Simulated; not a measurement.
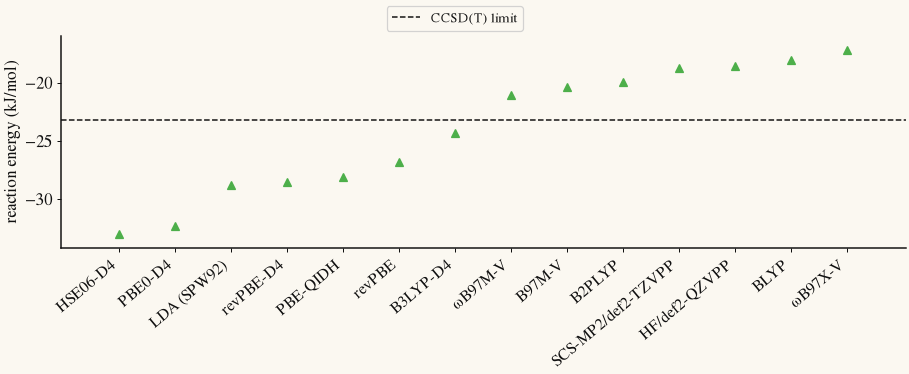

Electronic reaction energy of CH₄O₂Sn (C[O][Sn][OH]) [singlet] + CH₄S (CS) → CH₄OSSn (C[S][Sn][OH]) [singlet] + CH₄O (CO) (SMILES in brackets) at several levels (functionals in def2-TZVPP unless a basis is named), isolated molecules at PBE0-D4 triple-zeta geometries, minima by their frequencies, no zero-point or thermal terms. The line is frozen-core CCSD(T) at the basis limit (MP2 extrapolated from triple and quadruple zeta, plus CCSD(T) less MP2 in a smaller set). PBE-QIDH and B2PLYP hold a correlation term that converges slowly with the basis, so part of the distance to the limit is basis error. No dispersion term is added to PBE-QIDH, revPBE, B2PLYP and BLYP. The distance of SCS-MP2/def2-TZVPP to the limit includes basis error. Core potentials past Kr.

Q: What range do the values span, the line included?

A: From −33.0 kJ/mol (HSE06-D4) to −17.2 kJ/mol (ωB97X-V).

Q: What do zero-point energy and temperature add?

A: Zero-point change 8.4 kJ/mol; at 298.15 K and 1 bar the CCSD(T) limit plus thermal terms gives an enthalpy of reaction of −14.7 and a free energy of −12.1 kJ/mol (harmonic PBE0-D4 modes, ideal gas).

Caveats: outer-core shells are correlated without core-valence functions, which makes the correlated values less sure; spin-orbit coupling is left out, and with Sn it can shift these values; one conformer of each flexible molecule.
